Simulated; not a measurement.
# Gate voltage at the highest density: honeycomb BAs monolayer

A layer charged from two gates alike needs a voltage that grows with the carrier density; the slope is e over the total capacitance.

**Method.** Plane waves with PAW datasets (the program's set soft_2), PBE-D3(BJ); isolated slab, charged sheets 5 Å from the outer atoms behind model barriers, atoms held, Fermi-Dirac smearing of 0.02585 eV. The voltage is that of the gates (their mean) against the layer's Fermi level, from the uncharged case, which has a gap of 0.75 eV.

| run | added electrons (10¹³ per cm²) | gate voltage (V) |
| --- | --- | --- |
| run 1 | 1.00 | 0.76 |
| run 2 | 3.00 | 1.51 |
| run 3 | 6.00 | 2.58 |
| run 4 | 10.00 | ? |

Q: Estimate the withheld value from the rows shown.

A least-squares line through the 3 rows shown has slope 0.3634 and intercept 0.4053; no row lies more than 0.01 V off it. The capacitance is 1.602/0.3634 = 4.41 µF/cm², against 3.54 µF/cm² for plates 5 Å apart in vacuum on both sides; it is the larger, as where the added charge has its centre outside the outer atoms (not examined here). The intercept is mostly the shift of the Fermi level from inside the gap to the band edge. At 10.00 it gives 0.3634 × 10.00 + 0.4053 = 4.04 V, beyond the rows fitted. Rounding and scatter of the rows alone allow about ±0.039 V there.

The run itself gives 3.95 V: a miss of −0.09 V, or 2.3 % of the value. The capacitance rises a little towards the highest density.

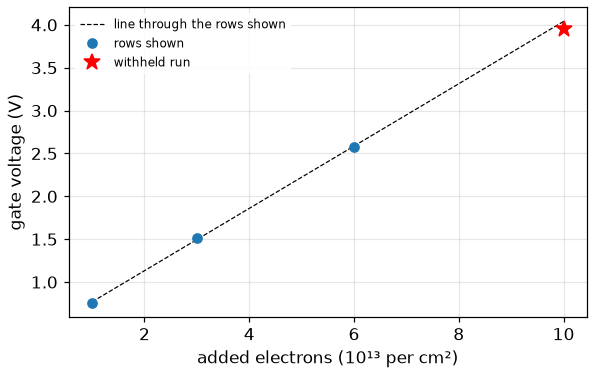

The fit and the withheld run.

Caveats: The gates are model sheets, not atoms, and low densities sample few k-points.

Wall times in the study that this comes from, which may hold more runs than are used here (PBE-D3(BJ), BAs, 2 atoms, cutoff 420 eV), all on 4 threads of Arm Neoverse V1, shared host:

| run | charge | k-mesh | wall time |
| --- | --- | --- | --- |
| cell relaxation | 0 | 12×12×1 | 7.2 s |
| SCF, bands and DOS | 0 | 84×84×1 | 77 s |
| SCF and bands | -0.009864 | 84×84×1 | 96 s |
| SCF and bands | -0.029592 | 84×84×1 | 94 s |
| SCF and bands | -0.059186 | 84×84×1 | 93 s |
| SCF and bands | -0.098644 | 84×84×1 | 92 s |
| SCF and bands | +0.009864 | 84×84×1 | 90 s |
| SCF and bands | +0.029592 | 84×84×1 | 88 s |
| SCF, bands and DOS | +0.059186 | 84×84×1 | 89 s |
| SCF, bands and DOS | +0.098644 | 84×84×1 | 86 s |
